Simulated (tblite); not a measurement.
## Run report: C$_{6}$H$_{10}$O, geometry relaxation

The run: geometry relaxation of C$_{6}$H$_{10}$O. Method and program: GFN2-xTB geometry optimisation, gas phase (tblite 0.8.0).

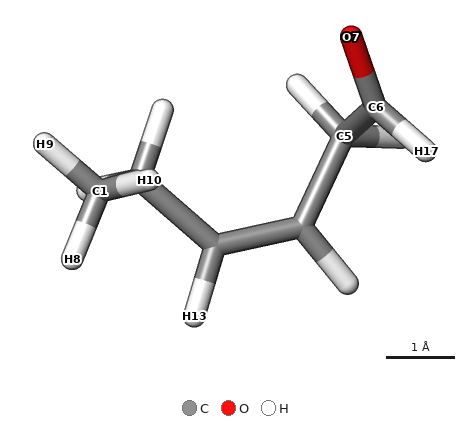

*The input geometry (stick view, seen at a tilt; atoms are numbered from 1 in the order of the input).*

Input:
```
{"job": {"xc": "GFN2-xTB", "basis": "xTB", "kind": "relax"}, "charge": 0, "multiplicity": 1}
C     -2.063300     0.672200     0.697600
C     -1.195700     0.720000    -0.550800
C     -0.657400    -0.655700    -0.876300
C      0.617300    -1.036600    -0.912400
C      1.823100    -0.198500    -0.619500
C      2.158000    -0.270800     0.839200
O      2.239200     0.717600     1.568400
H     -2.920100     0.009100     0.561900
H     -2.455700     1.671300     0.919600
H     -1.512300     0.330100     1.576800
H     -0.387000     1.433800    -0.378800
H     -1.780100     1.081500    -1.389200
H     -1.433500    -1.391400    -1.114300
H      0.828300    -2.082500    -1.168300
H      2.677500    -0.561600    -1.195400
H      1.670200     0.848400    -0.903300
H      2.384400    -1.275000     1.237000
```

The first line tells a small driver script what to run in tblite; the rest is the geometry in Å.

Run on 1 CPU thread, shared host.

Command:
```bash
OMP_NUM_THREADS=1 python <driver script> task.json out
```

Output:
```
step      E/eV     max force
  0    -597.44773    2.452
  1    -597.45589    3.235
  2    -597.51131    0.320
  3    -597.51473    0.148
  4    -597.51980    0.169
  5    -597.52116    0.136
  6    -597.52256    0.107
  7    -597.52334    0.103
  8    -597.52400    0.070
  9    -597.52451    0.056
 10    -597.52516    0.086
 11    -597.52593    0.124
 12    -597.52671    0.105
 13    -597.52724    0.047
 14    -597.52756    0.041
 15    -597.52784    0.054
 16    -597.52814    0.052
 17    -597.52841    0.035
 18    -597.52841    0.035
 19    -597.52853    0.034
 20    -597.52868    0.058
 21    -597.52874    0.027
 22    -597.52881    0.041
 23    -597.52889    0.032
 24    -597.52895    0.024
 25    -597.52901    0.018
 26    -597.52905    0.020
 27    -597.52908    0.015
 28    -597.52911    0.012
 29    -597.52914    0.017
 30    -597.52917    0.016
 31    -597.52921    0.015
 32    -597.52924    0.013
 33    -597.52928    0.016
 34    -597.52933    0.020
 35    -597.52938    0.022
 36    -597.52942    0.018
 37    -597.52945    0.014
 38    -597.52948    0.015
 39    -597.52950    0.013
 40    -597.52953    0.012
 41    -597.52955    0.013
 42    -597.52958    0.016
 43    -597.52961    0.021
 44    -597.52965    0.019
 45    -597.52970    0.015
 46    -597.52974    0.014
 47    -597.52977    0.014
 48    -597.52981    0.017
 49    -597.52986    0.020
 50    -597.52992    0.027
 51    -597.53000    0.033
 52    -597.53009    0.025
 53    -597.53015    0.018
 54    -597.53019    0.015
 55    -597.53022    0.015
 56    -597.53025    0.014
 57    -597.53029    0.017
 58    -597.53033    0.016
 59    -597.53037    0.015
 60    -597.53040    0.013
 61    -597.53043    0.017
 62    -597.53045    0.014
 63    -597.53048    0.014
 64    -597.53050    0.011
 65    -597.53052    0.010
 66    -597.53054    0.017
 67    -597.53057    0.021
 68    -597.53060    0.017
 69    -597.53063    0.015
 70    -597.53068    0.016
 71    -597.53072    0.031
 72    -597.53077    0.035
 73    -597.53080    0.018
 74    -597.53083    0.010
 75    -597.53084    0.020
 76    -597.53085    0.017
 77    -597.53086    0.010
 78    -597.53087    0.007
 79    -597.53088    0.008
 80    -597.53089    0.011
 81    -597.53090    0.011
 82    -597.53091    0.013
 83    -597.53093    0.012
 84    -597.53094    0.010
 85    -597.53096    0.012
 86    -597.53097    0.011
 87    -597.53100    0.013
 88    -597.53103    0.013
 89    -597.53106    0.015
 90    -597.53109    0.016
 91    -597.53113    0.018
 92    -597.53120    0.024
 93    -597.53126    0.019
 94    -597.53130    0.013
 95    -597.53131    0.014
 96    -597.53133    0.009
 97    -597.53134    0.007
 98    -597.53135    0.007
 99    -597.53136    0.006
100    -597.53137    0.008
101    -597.53138    0.007
102    -597.53139    0.009
103    -597.53140    0.009
104    -597.53141    0.009
105    -597.53144    0.014
106    -597.53148    0.018
107    -597.53154    0.021
108    -597.53160    0.019
109    -597.53165    0.018
110    -597.53169    0.016
111    -597.53173    0.014
112    -597.53176    0.012
113    -597.53179    0.012
114    -597.53181    0.010
115    -597.53183    0.010
116    -597.53186    0.013
117    -597.53189    0.016
118    -597.53194    0.019
119    -597.53199    0.021
120    -597.53207    0.019
121    -597.53215    0.016
122    -597.53223    0.021
123    -597.53220    0.065
124    -597.53230    0.022
125    -597.53233    0.020
126    -597.53238    0.011
127    -597.53242    0.008
128    -597.53243    0.008
129    -597.53244    0.006
130    -597.53245    0.008
131    -597.53246    0.006
132    -597.53246    0.005
133    -597.53246    0.003
```

Trajectory as extended XYZ (Å, eV, eV/Å), 12 frames, from step=0 to step=133:
```
17
Properties=species:S:1:pos:R:3:forces:R:3 step=0 energy=-597.44773
C    -2.0633    0.6722    0.6976   -0.4620   0.1730   0.3330
C    -1.1957    0.7200   -0.5508    0.5890  -0.4180   0.1950
C    -0.6574   -0.6557   -0.8763   -0.0120   0.2250  -0.0700
C     0.6173   -1.0366   -0.9124   -0.4970  -0.5820  -0.1740
C     1.8231   -0.1985   -0.6195    0.0080   0.3310  -0.1630
C     2.1580   -0.2708    0.8392    0.4480   2.0200   1.3150
O     2.2392    0.7176    1.5684   -0.2390  -1.9220  -1.2820
H    -2.9201    0.0091    0.5619    0.1080   0.0090  -0.0400
H    -2.4557    1.6713    0.9196    0.1050  -0.1930  -0.0470
H    -1.5123    0.3301    1.5768    0.0590   0.0380  -0.2340
H    -0.3870    1.4338   -0.3788    0.0350  -0.1270  -0.0320
H    -1.7801    1.0815   -1.3892   -0.2060   0.0130  -0.2090
H    -1.4335   -1.3914   -1.1143    0.3150   0.2680   0.1060
H     0.8283   -2.0825   -1.1683   -0.0300   0.4050   0.1660
H     2.6775   -0.5616   -1.1954    0.0150  -0.1600   0.0710
H     1.6702    0.8484   -0.9033   -0.0830  -0.0880   0.1320
H     2.3844   -1.2750    1.2370   -0.1520   0.0070  -0.0690
17
Properties=species:S:1:pos:R:3:forces:R:3 step=12 energy=-597.52671
C    -2.0640    0.6721    0.6993   -0.0280   0.0020   0.0020
C    -1.1757    0.7156   -0.5445   -0.0070   0.0340   0.0240
C    -0.6544   -0.6469   -0.8681    0.0080   0.0370  -0.0370
C     0.6096   -1.0401   -0.8998    0.0240  -0.0050  -0.0200
C     1.8134   -0.1796   -0.6279    0.0360   0.0330  -0.0050
C     2.1584   -0.2443    0.8361    0.0100  -0.0690  -0.0780
O     2.2247    0.6938    1.5764   -0.0200   0.0140   0.0320
H    -2.9044   -0.0009    0.5484   -0.0120  -0.0420  -0.0040
H    -2.4564    1.6621    0.9177    0.0190   0.0120   0.0080
H    -1.4947    0.3270    1.5591    0.0120   0.0090  -0.0010
H    -0.3630    1.4202   -0.3711    0.0020  -0.0170  -0.0200
H    -1.7719    1.0724   -1.3904    0.0260   0.0150   0.0090
H    -1.4227   -1.3728   -1.1005   -0.0260  -0.0270   0.0300
H     0.8325   -2.0722   -1.1322    0.0040  -0.0330   0.0240
H     2.6658   -0.5754   -1.1865   -0.0120   0.0210   0.0050
H     1.6479    0.8587   -0.9165   -0.0120  -0.0140   0.0070
H     2.3479   -1.2775    1.1926   -0.0260   0.0310   0.0250
17
Properties=species:S:1:pos:R:3:forces:R:3 step=24 energy=-597.52895
C    -2.0608    0.6698    0.6972   -0.0040  -0.0010   0.0020
C    -1.1712    0.7195   -0.5455    0.0070  -0.0120   0.0010
C    -0.6521   -0.6449   -0.8688   -0.0060  -0.0030  -0.0060
C     0.6118   -1.0400   -0.9006   -0.0050  -0.0070  -0.0050
C     1.8148   -0.1753   -0.6343   -0.0160  -0.0070  -0.0160
C     2.1506   -0.2473    0.8298    0.0020  -0.0040  -0.0050
O     2.2091    0.6880    1.5753   -0.0120   0.0080   0.0150
H    -2.8970   -0.0095    0.5461    0.0010  -0.0140  -0.0050
H    -2.4561    1.6579    0.9178    0.0020   0.0110   0.0070
H    -1.4879    0.3269    1.5558    0.0030   0.0060  -0.0010
H    -0.3550    1.4184   -0.3691   -0.0010   0.0070  -0.0040
H    -1.7628    1.0835   -1.3913    0.0140   0.0000   0.0060
H    -1.4240   -1.3748   -1.0823    0.0090   0.0070   0.0120
H     0.8344   -2.0773   -1.1131    0.0010   0.0010   0.0030
H     2.6673   -0.5645   -1.1950    0.0090   0.0000  -0.0090
H     1.6418    0.8618   -0.9185    0.0010   0.0140  -0.0020
H     2.3299   -1.2800    1.1886   -0.0050  -0.0060   0.0080
17
Properties=species:S:1:pos:R:3:forces:R:3 step=36 energy=-597.52942
C    -2.0568    0.6702    0.6980   -0.0030   0.0020  -0.0060
C    -1.1648    0.7206   -0.5434   -0.0020  -0.0040   0.0080
C    -0.6496   -0.6456   -0.8646    0.0030   0.0000   0.0030
C     0.6136   -1.0415   -0.9031    0.0040   0.0040  -0.0070
C     1.8152   -0.1740   -0.6406    0.0070   0.0030   0.0010
C     2.1403   -0.2482    0.8266   -0.0020   0.0020  -0.0030
O     2.1826    0.6847    1.5766   -0.0070  -0.0050  -0.0030
H    -2.8881   -0.0150    0.5448    0.0010   0.0020   0.0080
H    -2.4574    1.6570    0.9171    0.0030  -0.0030  -0.0020
H    -1.4834    0.3316    1.5585   -0.0040   0.0080  -0.0130
H    -0.3489    1.4199   -0.3660   -0.0040  -0.0090  -0.0030
H    -1.7526    1.0840   -1.3922    0.0010   0.0040   0.0180
H    -1.4240   -1.3753   -1.0671    0.0000  -0.0010  -0.0050
H     0.8372   -2.0788   -1.1130   -0.0030  -0.0020   0.0020
H     2.6692   -0.5598   -1.2015    0.0030  -0.0060   0.0080
H     1.6406    0.8636   -0.9236   -0.0010  -0.0020   0.0000
H     2.3198   -1.2814    1.1854    0.0030   0.0070  -0.0040
17
Properties=species:S:1:pos:R:3:forces:R:3 step=48 energy=-597.52981
C    -2.0535    0.6717    0.7016   -0.0020   0.0000   0.0010
C    -1.1606    0.7186   -0.5384    0.0090  -0.0020  -0.0040
C    -0.6473   -0.6471   -0.8644    0.0040  -0.0090   0.0140
C     0.6165   -1.0416   -0.9096    0.0060   0.0020  -0.0020
C     1.8187   -0.1736   -0.6480    0.0020  -0.0020   0.0010
C     2.1258   -0.2465    0.8226   -0.0010   0.0000   0.0030
O     2.1370    0.6822    1.5787   -0.0060   0.0080   0.0010
H    -2.8820   -0.0175    0.5539   -0.0050  -0.0060   0.0000
H    -2.4578    1.6585    0.9122   -0.0030   0.0060   0.0050
H    -1.4796    0.3431    1.5649    0.0040  -0.0040   0.0010
H    -0.3419    1.4130   -0.3578    0.0080   0.0090  -0.0020
H    -1.7462    1.0891   -1.3851   -0.0030  -0.0060  -0.0030
H    -1.4207   -1.3791   -1.0630   -0.0050   0.0090  -0.0080
H     0.8400   -2.0797   -1.1172   -0.0030   0.0070  -0.0090
H     2.6773   -0.5633   -1.1985   -0.0050  -0.0130  -0.0060
H     1.6471    0.8625   -0.9377   -0.0050   0.0000   0.0040
H     2.3201   -1.2780    1.1779    0.0060   0.0010   0.0040
17
Properties=species:S:1:pos:R:3:forces:R:3 step=60 energy=-597.53040
C    -2.0464    0.6746    0.7103    0.0010  -0.0030  -0.0010
C    -1.1512    0.7172   -0.5287   -0.0030   0.0090   0.0000
C    -0.6424   -0.6486   -0.8615   -0.0080   0.0060   0.0010
C     0.6201   -1.0453   -0.9206   -0.0090   0.0040  -0.0010
C     1.8249   -0.1808   -0.6562    0.0030   0.0020  -0.0040
C     2.1035   -0.2412    0.8203    0.0040   0.0080   0.0100
O     2.0480    0.6857    1.5770   -0.0020  -0.0030  -0.0040
H    -2.8706   -0.0209    0.5660    0.0020  -0.0050   0.0040
H    -2.4583    1.6605    0.9124    0.0090  -0.0040  -0.0020
H    -1.4715    0.3577    1.5773   -0.0020  -0.0090  -0.0020
H    -0.3313    1.4103   -0.3475    0.0050  -0.0010  -0.0050
H    -1.7368    1.0880   -1.3755    0.0030   0.0060  -0.0040
H    -1.4195   -1.3747   -1.0665   -0.0030  -0.0030  -0.0010
H     0.8401   -2.0804   -1.1444   -0.0010   0.0000   0.0050
H     2.6853   -0.5813   -1.1945    0.0090  -0.0060   0.0010
H     1.6588    0.8531   -0.9560   -0.0100   0.0040  -0.0060
H     2.3402   -1.2620    1.1801    0.0030  -0.0050   0.0070
17
Properties=species:S:1:pos:R:3:forces:R:3 step=72 energy=-597.53077
C    -2.0366    0.6700    0.7133    0.0030   0.0010   0.0030
C    -1.1456    0.7213   -0.5286   -0.0030   0.0010   0.0040
C    -0.6433   -0.6450   -0.8675   -0.0060  -0.0030   0.0060
C     0.6174   -1.0480   -0.9230    0.0000   0.0060  -0.0050
C     1.8252   -0.1860   -0.6590   -0.0010  -0.0050  -0.0030
C     2.0888   -0.2326    0.8215    0.0060  -0.0200  -0.0280
O     1.9921    0.6936    1.5743   -0.0040   0.0180   0.0120
H    -2.8606   -0.0263    0.5699    0.0060   0.0060  -0.0080
H    -2.4480    1.6543    0.9230    0.0040  -0.0020   0.0050
H    -1.4576    0.3473    1.5755    0.0010   0.0000   0.0000
H    -0.3219    1.4092   -0.3452    0.0000   0.0020   0.0050
H    -1.7311    1.1015   -1.3713   -0.0030  -0.0070  -0.0020
H    -1.4238   -1.3676   -1.0715   -0.0010  -0.0030  -0.0100
H     0.8329   -2.0841   -1.1472    0.0040   0.0060   0.0080
H     2.6870   -0.5963   -1.1875    0.0040   0.0020   0.0070
H     1.6620    0.8448   -0.9721   -0.0020  -0.0060   0.0030
H     2.3561   -1.2441    1.1875   -0.0070   0.0040   0.0030
17
Properties=species:S:1:pos:R:3:forces:R:3 step=84 energy=-597.53094
C    -2.0303    0.6678    0.7162    0.0010  -0.0010   0.0020
C    -1.1429    0.7225   -0.5280    0.0000  -0.0030   0.0000
C    -0.6428   -0.6439   -0.8706   -0.0020  -0.0030   0.0000
C     0.6172   -1.0496   -0.9245   -0.0020   0.0020  -0.0040
C     1.8256   -0.1885   -0.6612   -0.0010  -0.0030  -0.0020
C     2.0803   -0.2279    0.8203   -0.0060   0.0040   0.0050
O     1.9676    0.7001    1.5691    0.0030   0.0060   0.0070
H    -2.8570   -0.0242    0.5693   -0.0030   0.0030   0.0000
H    -2.4369    1.6522    0.9341    0.0000   0.0020  -0.0030
H    -1.4513    0.3377    1.5754    0.0080  -0.0050  -0.0010
H    -0.3185    1.4097   -0.3449   -0.0030  -0.0010   0.0000
H    -1.7317    1.1035   -1.3681    0.0020   0.0010   0.0010
H    -1.4241   -1.3642   -1.0802   -0.0020  -0.0040   0.0040
H     0.8316   -2.0866   -1.1448    0.0020   0.0060  -0.0050
H     2.6898   -0.6020   -1.1829    0.0020  -0.0020  -0.0030
H     1.6630    0.8406   -0.9802    0.0040  -0.0030   0.0020
H     2.3535   -1.2351    1.1931   -0.0020  -0.0010  -0.0010
17
Properties=species:S:1:pos:R:3:forces:R:3 step=96 energy=-597.53133
C    -2.0152    0.6618    0.7238    0.0010   0.0000   0.0020
C    -1.1404    0.7183   -0.5292   -0.0020   0.0030   0.0060
C    -0.6422   -0.6469   -0.8787   -0.0070   0.0040  -0.0020
C     0.6181   -1.0509   -0.9346    0.0010   0.0000  -0.0040
C     1.8252   -0.1905   -0.6629    0.0040   0.0010   0.0060
C     2.0555   -0.2120    0.8235   -0.0040  -0.0010   0.0010
O     1.9360    0.7252    1.5598    0.0030   0.0030  -0.0060
H    -2.8600   -0.0075    0.5745    0.0040   0.0020   0.0030
H    -2.3944    1.6523    0.9630   -0.0050  -0.0070  -0.0010
H    -1.4334    0.3028    1.5697    0.0000   0.0020   0.0000
H    -0.3146    1.4053   -0.3513    0.0020  -0.0020  -0.0050
H    -1.7377    1.1017   -1.3622    0.0080   0.0000   0.0000
H    -1.4236   -1.3664   -1.0899   -0.0030  -0.0030  -0.0040
H     0.8341   -2.0857   -1.1628   -0.0010  -0.0040   0.0000
H     2.6960   -0.6140   -1.1651    0.0030   0.0010   0.0000
H     1.6724    0.8350   -0.9980    0.0000   0.0000   0.0030
H     2.3172   -1.2163    1.2124   -0.0030   0.0030  -0.0010
17
Properties=species:S:1:pos:R:3:forces:R:3 step=108 energy=-597.53160
C    -2.0024    0.6565    0.7304   -0.0030  -0.0070   0.0100
C    -1.1361    0.7151   -0.5284   -0.0020   0.0040   0.0080
C    -0.6441   -0.6495   -0.8890    0.0000   0.0040  -0.0050
C     0.6160   -1.0547   -0.9446    0.0060   0.0050  -0.0020
C     1.8213   -0.1944   -0.6620    0.0020   0.0040   0.0110
C     2.0365   -0.1986    0.8273    0.0100   0.0000  -0.0030
O     1.9322    0.7528    1.5477   -0.0010  -0.0140  -0.0130
H    -2.8490   -0.0113    0.5854   -0.0040  -0.0020  -0.0050
H    -2.3794    1.6461    0.9770    0.0010  -0.0050  -0.0110
H    -1.4166    0.2935    1.5716    0.0110   0.0010   0.0020
H    -0.3047    1.3955   -0.3529   -0.0020   0.0160   0.0020
H    -1.7364    1.1065   -1.3552    0.0030  -0.0030  -0.0010
H    -1.4272   -1.3641   -1.1105    0.0020  -0.0030   0.0020
H     0.8321   -2.0876   -1.1815    0.0010   0.0030   0.0000
H     2.6996   -0.6210   -1.1495   -0.0150  -0.0040   0.0110
H     1.6753    0.8291   -1.0069    0.0000  -0.0060  -0.0070
H     2.2757   -1.2018    1.2334   -0.0080   0.0070  -0.0010
17
Properties=species:S:1:pos:R:3:forces:R:3 step=120 energy=-597.53207
C    -1.9716    0.6401    0.7474    0.0020  -0.0050  -0.0060
C    -1.1262    0.7136   -0.5247    0.0060  -0.0070  -0.0060
C    -0.6431   -0.6480   -0.9098   -0.0010   0.0030  -0.0070
C     0.6149   -1.0597   -0.9671   -0.0110   0.0060   0.0030
C     1.8180   -0.2046   -0.6621   -0.0030  -0.0050  -0.0070
C     1.9876   -0.1670    0.8314    0.0110   0.0090   0.0130
O     1.9013    0.8112    1.5176   -0.0020  -0.0080  -0.0030
H    -2.8202   -0.0263    0.6104   -0.0110  -0.0050  -0.0100
H    -2.3432    1.6273    1.0088   -0.0090   0.0040   0.0060
H    -1.3710    0.2680    1.5740    0.0100   0.0060   0.0100
H    -0.2928    1.3933   -0.3530   -0.0010  -0.0070  -0.0070
H    -1.7379    1.1149   -1.3384   -0.0040  -0.0020   0.0100
H    -1.4302   -1.3529   -1.1479    0.0020   0.0010   0.0050
H     0.8290   -2.0885   -1.2235   -0.0080   0.0130   0.0040
H     2.7071   -0.6550   -1.1051    0.0100   0.0050  -0.0050
H     1.6948    0.8098   -1.0418    0.0130  -0.0030  -0.0070
H     2.1763   -1.1642    1.2758   -0.0040  -0.0050   0.0070
17
Properties=species:S:1:pos:R:3:forces:R:3 step=133 energy=-597.53246
C    -1.9568    0.6290    0.7570    0.0000  -0.0010   0.0010
C    -1.1242    0.7153   -0.5231   -0.0020  -0.0010   0.0010
C    -0.6434   -0.6424   -0.9231    0.0000   0.0000   0.0000
C     0.6134   -1.0573   -0.9804    0.0020   0.0000   0.0020
C     1.8199   -0.2124   -0.6615    0.0010   0.0010   0.0010
C     1.9648   -0.1503    0.8345    0.0010   0.0000   0.0000
O     1.9137    0.8452    1.4988   -0.0010   0.0000  -0.0010
H    -2.7956   -0.0515    0.6255   -0.0010   0.0010   0.0000
H    -2.3439    1.6096    1.0224    0.0020  -0.0020   0.0000
H    -1.3430    0.2673    1.5788    0.0000   0.0020   0.0000
H    -0.2897    1.3948   -0.3572   -0.0020  -0.0010  -0.0010
H    -1.7472    1.1210   -1.3258    0.0000   0.0010   0.0000
H    -1.4312   -1.3437   -1.1690   -0.0010   0.0020  -0.0010
H     0.8221   -2.0839   -1.2480    0.0000   0.0000  -0.0010
H     2.7137   -0.6799   -1.0778   -0.0010  -0.0010   0.0000
H     1.7214    0.7971   -1.0618    0.0010   0.0000   0.0010
H     2.0987   -1.1457    1.3028    0.0000   0.0000  -0.0010
```

Key numbers:

| quantity | value |
| --- | --- |
| outcome | converged |
| total energy | −597.5325 eV |
| wall time | 0.96 s |
| peak memory | 0.18 GiB |

Hardware used: one thread of Intel Xeon Platinum 8259CL. The machine was shared with other jobs.
